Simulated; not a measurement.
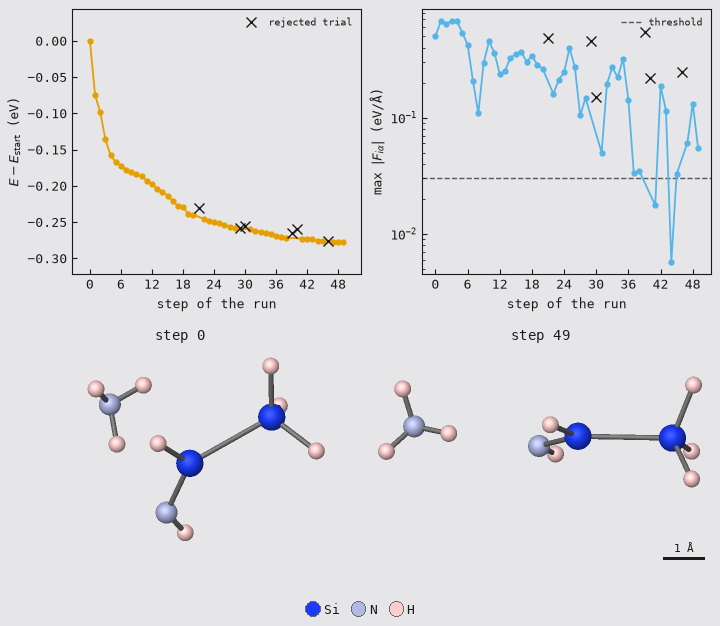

First and last geometry of a relaxation of Si2N2H8, with the history of the run. The picture is a ball-and-stick view, seen at a tilt.

The run was meant to prepare an end point of a later path (reaction) calculation, from a guessed geometry; whether the relaxed structure still is that end point isn't judged here.

These are results of UHF/6-31G* in the program, not measurements. Settings: collinear spin; force threshold 0.03 eV/Å; at most 50 steps.

**Read the history and describe the run.**

The relaxation stopped without meeting its thresholds, so the last structure isn't shown to be converged. It used up its limit of 50 steps. After 43 accepted moves (49 points after the start) the energy has fallen by 0.278 eV. The largest force component goes from 0.5 to 0.055 eV/Å. The line search rejected the trial steps at points 21, 29, 30, 39, 40, 46 of the run, counted from 0. The forces were under the threshold at step 41 (counted from 0), but the run went on from there. An H atom moves most after the best rigid fit: 2.55 Å. By element the largest moves are H 2.55 Å, N 1.71 Å, Si 1.24 Å. Near-neighbour distances that change, for instance: N–Si 1.582 → 1.630 Å, Si–Si 2.359 → 2.348 Å, H–N 1.010 → 1.005 Å. Among the angles between lasting bonds that change: Si–N–H 126.6° → 119.4°, H–Si–Si 113.8° → 117.7°, H–N–H 110.3° → 107.0°. Among other motions, groups turn about Si–Si by about 45°. Cost: 61 s on 2 threads of AMD EPYC 7B13 (Zen 3), with other jobs on the host, peak memory 0.24 GiB.

```
step  E − E(0), eV  largest force component, eV/Å      note
   0        0.0000                         0.5039          
   1       -0.0746                         0.6739          
   2       -0.0985                         0.6449          
   3       -0.1359                         0.6815          
   4       -0.1579                         0.6809          
   5       -0.1675                         0.5386          
   6       -0.1720                         0.4255          
   7       -0.1779                         0.2071          
   8       -0.1809                         0.1088          
   9       -0.1840                         0.2968          
  10       -0.1867                         0.4525          
  12       -0.1978                         0.2368          
  14       -0.2084                         0.3290          
  16       -0.2203                         0.3710          
  18       -0.2292                         0.3416          
  20       -0.2395                         0.2640          
  22       -0.2454                         0.1603          
  24       -0.2502                         0.2454          
  26       -0.2538                         0.2742          
  28       -0.2581                         0.1476          
  31       -0.2597                         0.0501          
  33       -0.2632                         0.2712          
  35       -0.2661                         0.3212          
  37       -0.2702                         0.0334          
  39       -0.2647                         0.5428  rejected
  41       -0.2727                         0.0176          
  43       -0.2737                         0.1151          
  45       -0.2762                         0.0327          
  47       -0.2768                         0.0609          
  49       -0.2775                         0.0548
```

Limits of the set-up: the start holds two separate molecules, 2.3 Å apart at their closest, whose relative position is a soft coordinate and is computed without a dispersion correction; Hartree-Fock leaves out electron correlation.
